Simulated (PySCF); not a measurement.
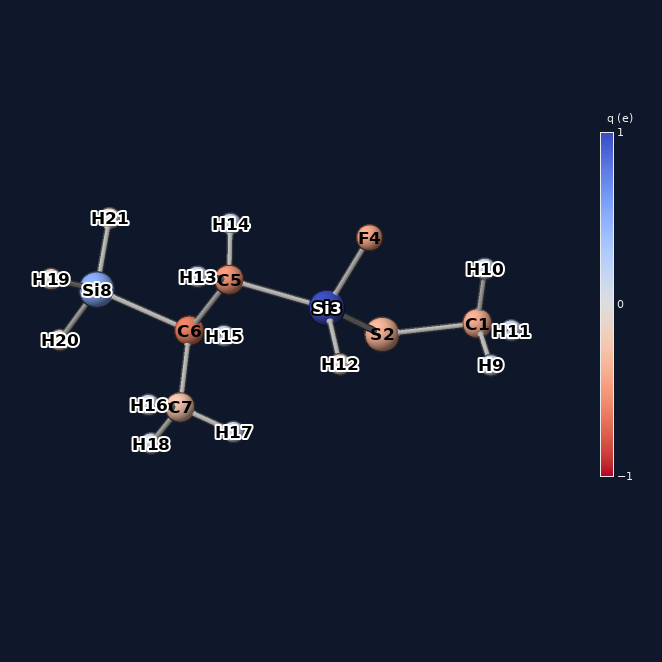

Atoms are coloured by their Mulliken charges. The geometry was computed by an optimisation with GFN2-xTB. No frequency run is at hand to confirm it as a minimum. Properties computed with PBE0/pcSseg-1, gas phase (PySCF 2.14.0).

Give the Mulliken charges atom by atom.

```csv
atom,value (e)
C1,−0.39
S2,−0.35
Si3,0.98
F4,−0.43
C5,−0.51
C6,−0.60
C7,−0.24
Si8,0.51
H9,0.15
H10,0.17
H11,0.16
H12,−0.09
H13,0.15
H14,0.17
H15,0.18
H16,0.11
H17,0.13
H18,0.13
H19,−0.08
H20,−0.08
H21,−0.08
```

Mulliken values depend strongly on the basis set and can even reverse the polarity of a bond. The geometry is semi-empirical. Around Si such bond lengths and angles can be off by a tenth of an ångström or more and by several degrees, and values that hang on the shape move with them.

Cost: the PBE0/pcSseg-1 NMR shielding run behind this (21 atoms in its input) took 2 min (wall time) on one thread of Intel Xeon at 2.5 GHz, with a peak memory of 0.95 GiB. The host was shared, so the time is rough.
